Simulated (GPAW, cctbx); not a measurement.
## Bonding in YTl2CuI6 as X-rays see it

Question: by how much does bonding change the X-ray structure factors of YTl2CuI6, how firmly does DFT give the change, and what does a routine refinement make of it?

The start was made by putting kin elements into a known structure type; the compound need not exist, or be stable, in this form. All numbers below are calculated.

### 1. Relax the structure

The density hangs on the geometry, so cell and atoms are relaxed first, with the symmetry held. The cutoff is set higher than for the density because stress converges slowly with plane waves.

Settings: GPAW 26.7.0, PBE, 570 eV, 2×2×2 k-points, Fermi–Dirac width 0.05 eV, BFGS to 0.03 eV/Å.

```text
cell
1.0
     0.000000000    5.950000000    5.950000000
     5.950000000    0.000000000    5.950000000
     5.950000000    5.950000000    0.000000000
Tl I Y Cu
2 6 1 1
Direct
0.250000000 0.250000000 0.250000000
0.750000000 0.750000000 0.750000000
0.755200000 0.755200000 0.244800000
0.755200000 0.244800000 0.755200000
0.244800000 0.755200000 0.244800000
0.244800000 0.755200000 0.755200000
0.244800000 0.244800000 0.755200000
0.755200000 0.244800000 0.244800000
0.500000000 0.500000000 0.500000000
0.000000000 0.000000000 0.000000000
```

```console
$ OMP_NUM_THREADS=1 mpirun -n 4 gpaw python run.py > gpaw.log
```

```text
BFGS:    0      -29.588817        0.155974
BFGS:    1      -29.589849        0.152448
BFGS:    2      -29.609586        0.083706
BFGS:    3      -29.610221        0.071238
BFGS:    4      -29.611735        0.023066
cell  8.3388 8.3388 8.3388  60.00 60.00 60.00
volume 410.013 A^3, largest force 0.023 eV/A, largest stress 0.06 GPa
```

After 4 steps the volume has changed by -2.7 % and the energy by -0.023 eV; the largest stress left is 0.06 GPa. It took 1.8 min on 4 cores of AMD EPYC 7R13 Processor (Zen 3) (shared host), peak memory 1.2 GiB.

Relaxed structure: Fm-3m (no. 225), a = 11.7929 Å, b = 11.7929 Å, c = 11.7929 Å, α = 90.00°, β = 90.00°, γ = 90.00°.

```csv
atom,mult.,x,y,z
Tl1,8,1/4,3/4,3/4
I1,24,0,0,0.7556
Y1,4,1/2,0,0
Cu1,4,0,0,0
```

### 2. The all-electron density

X-rays see the whole electron density, so the PAW density is rebuilt with its core regions. Subtracting spherical free atoms from the same code cancels the cores and leaves the deformation density Δρ, the part due to bonding.

Settings: PBE, 450 eV, 3×3×3 k-points, Fermi–Dirac width 0.05 eV; primitive cell of 10 atoms.

```console
$ OMP_NUM_THREADS=1 mpirun -n 4 gpaw python run.py > gpaw.log
```

```text
|iter:   1|       0s |  -30.722007 | -0.39 |       |
|iter:   2|       1s |  -30.481766 | -2.10 | -1.32 |
|iter:   3|       2s |  -29.738402 | -1.48 | -1.37 |
...
|iter:   8|      10s |  -29.654569c| -5.48 | -3.10 |
|iter:   9|      11s |  -29.654582c| -6.53 | -3.56 |
|iter:  10|      13s |  -29.654583c| -7.54c| -4.27c|
```

```text
grid (84, 84, 84)  electrons 548.000  moved by bonding 1.646 e
deformation density beyond 0.5 A of the nuclei: max 0.072, min -0.053 e/A^3
atom        x       y       z   Voronoi charge  moment
Tl1    0.2500  0.2500  0.2500      0.430       0.00
Tl2    0.7500  0.7500  0.7500      0.430       0.00
I 3    0.7556  0.7556  0.2444     -0.207       0.00
I 4    0.7556  0.2444  0.7556     -0.207       0.00
I 5    0.2444  0.7556  0.2444     -0.207       0.00
I 6    0.2444  0.7556  0.7556     -0.207       0.00
I 7    0.2444  0.2444  0.7556     -0.207       0.00
I 8    0.7556  0.2444  0.2444     -0.207       0.00
Y 9    0.5000  0.5000  0.5000      0.267       0.00
Cu10   0.0000  0.0000  0.0000      0.119       0.00
mean inner potential of superposed free atoms 12.618 V
total magnetic moment 0.000 muB
```

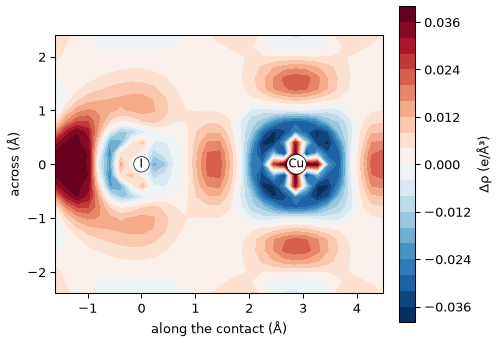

Deformation density in a plane through the shortest contact of the I atom at the origin; red gains electrons, blue loses them.

I gains most (-0.21 e) and Tl loses most (+0.43 e); I is the most electronegative element, but the order of the others doesn't follow electronegativity. Such charges fall far short of formal ones, since overlapping free atoms already put density on their neighbours. Along the shortest contact from the I atom at the map's origin, I–Cu at 2.88 Å, Δρ is +0.02 e/Å³ at the midpoint and highest, +0.02, 1.36 Å from I (points within 0.5 Å of a nucleus left out): little piles up between the atoms. At the midpoints of other shortest contacts it is +0.05 (I–Y, 3.02 Å) e/Å³. Point values carry grid noise of about 0.01 e/Å³. The run needed 10 iterations, 35 s.

### 3. Structure factors

The Fourier components of Δρ, added to those of the free atoms, give the static X-ray structure factors; the Mott–Bethe relation turns them into the Fourier components V of the potential that fast electrons feel.

```text
static structure factors of the conventional cell: F in electrons, V (Mott-Bethe) in volts
   h  k  l      d  |F| table  |F| free   |F| DFT   change   |V| free  |V| DFT  change %
   1  1  1  6.8086     7.606     7.381     7.157   -0.224     0.320    0.291     -9.1
   0  2  0  5.8964    34.071    34.582    36.554    1.972     1.406    1.215    -13.6
   0  2  2  4.1694   464.871   464.445   462.095   -2.349     1.636    1.750      7.0
   1  3  1  3.5557    43.551    44.020    44.049    0.029     0.384    0.383     -0.3
   2  2  2  3.4043  1450.670  1451.329  1453.202    1.872     6.267    6.207     -1.0
   0  4  0  2.9482  1858.052  1858.097  1858.571    0.474     8.009    7.997     -0.1
   1  3  3  2.7055    89.920    90.458    90.182   -0.276     0.496    0.501      1.1
   0  4  2  2.6370     4.148     3.984     3.338   -0.647     0.794    0.806      1.6
   2  4  2  2.4072   423.442   422.270   422.598    0.328     1.160    1.155     -0.5
   3  3  3  2.2695   132.115   132.744   132.363   -0.382     0.601    0.607      0.9
   1  5  1  2.2695    53.009    52.512    51.706   -0.806     0.171    0.183      6.8
   0  4  4  2.0847  1680.349  1679.974  1679.091   -0.883     6.116    6.127      0.2
   1  5  3  1.9934     5.842     5.255     5.064   -0.191     0.007    0.005        -
   2  4  4  1.9655     9.052     9.308    10.733    1.426     0.539    0.554      2.9
```

The largest X-ray change is -2.35 e on 022, 0.5 % of |F|. For electrons V goes as (Z − F)/g², so a change of F counts against Z − F, which is small at low angle and wherever the atoms' terms cancel: |V| of 020 moves by -13.6 % (1.41 to 1.22 V) against +5.7 % in |F|. The last three rows still change by up to 1.43 e; the table stops while the angles are still low. The tabulated Hartree–Fock atoms differ from the free DFT atoms by up to 1.17 e, so the choice of reference atom matters too.

### 4. Convergence

Cutoff and k-mesh: one is changed at a time, to find what the result needs.

| run | ΔF 022 (e) | ΔF 020 (e) | ΔF 222 (e) | q(I) (e) | moved (e) | time |
| --- | --- | --- | --- | --- | --- | --- |
| 450 eV 3×3×3 | -2.349 | +1.972 | +1.872 | -0.207 | 1.646 | 35 s |
| 250 eV 3×3×3 | -2.402 | +1.989 | +1.830 | -0.207 | 1.653 | 18 s |
| 350 eV 3×3×3 | -2.365 | +1.978 | +1.866 | -0.208 | 1.614 | 22 s |
| 750 eV 3×3×3 | -2.347 | +1.972 | +1.871 | -0.207 | 1.664 | 57 s |
| 450 eV 1×1×1 | -2.648 | +1.583 | +2.481 | -0.216 | 1.950 | 14 s |
| 450 eV 2×2×2 | -2.414 | +2.001 | +1.978 | -0.213 | 1.684 | 20 s |

Within 0.05 e of the base on all three: 350 eV 3×3×3 and 750 eV 3×3×3. The largest error, 0.609 e, comes with 450 eV 1×1×1. The moved charge is off by up to 18 % among these runs. Times are from shared hosts.

### 5. Refining ordinary atoms against data with bonding

Routine crystallography fits spherical atoms. To see the bias, intensities are simulated from tabulated atoms plus the DFT change ΔF, so that bonding alone can misfit (18882 reflections of the full sphere, merged to the counts below, to 0.45 Å, 1 % proportional noise plus counting noise, assumed isotropic U as listed, Δρ smeared by the mean U) and refined with cctbx over different ranges.

| range | data | R1 | GooF | U Tl1 (true 0.0066) | U I1 (true 0.0078) | U Y1 (true 0.0087) | U Cu1 (true 0.0097) | largest shift (Å) | Δρ max, min (e/Å³) |
| --- | --- | --- | --- | --- | --- | --- | --- | --- | --- |
| all data | 535 | 0.0037 | 0.98 | 0.0066 | 0.0078 | 0.0087 | 0.0097 | 0.0000 | 0.22, -0.28 |
| low resolution, d > 0.84 | 103 | 0.0029 | 1.14 | 0.0066 | 0.0078 | 0.0087 | 0.0096 | 0.0000 | 0.13, -0.14 |
| high order, d < 0.75 | 398 | 0.0042 | 0.93 | 0.0066 | 0.0078 | 0.0087 | 0.0097 | 0.0000 | 0.24, -0.27 |
| occupancies free, d > 0.7 | 165 | 0.0029 | 1.08 | 0.0066 | 0.0078 | 0.0088 | 0.0096 | 0.0000 | 0.11, -0.18 |

With all data GooF is 0.98, so at this noise the bonding hardly shows; the top residual peak, near noise level, lies 2.17 Å from I and 2.17 Å from I. No U is off by more than 3 s.u. at low resolution. With Tl1 held at 1 and the scale free, the other occupancies refine to I1 0.999(0.001), Y1 1.001(0.002) and Cu1 0.997(0.003), within three s.u. of full.

### 6. Answer

Bonding moves 1.65 e in the primitive cell of YTl2CuI6 and changes the structure factors of the conventional cell in the table above by at most 2.35 e (022, 0.5 %), and among reflections above 2 % of the strongest by up to 1.5 % (151). The shortest bond, I–Cu, has Δρ = +0.02 e/Å³ at its midpoint. Within 0.05 e of the base on all three: 350 eV 3×3×3 and 750 eV 3×3×3. The largest error, 0.609 e, comes with 450 eV 1×1×1. The moved charge is off by up to 18 % among these runs. With all data GooF is 0.98, so at this noise the bonding hardly shows. Limits: static density, frozen cores, no spin–orbit coupling.

[Outputs are excerpts: Python notices, other lines and further rows are left out; steps that failed or that the build refused (PBEsol, TPSS) are not shown.]

[Logs are printed without paths, hosts, clocks, repeated set-up lines and the standing remarks that a program may print on its own settings, such as how far it seeks lower states.]
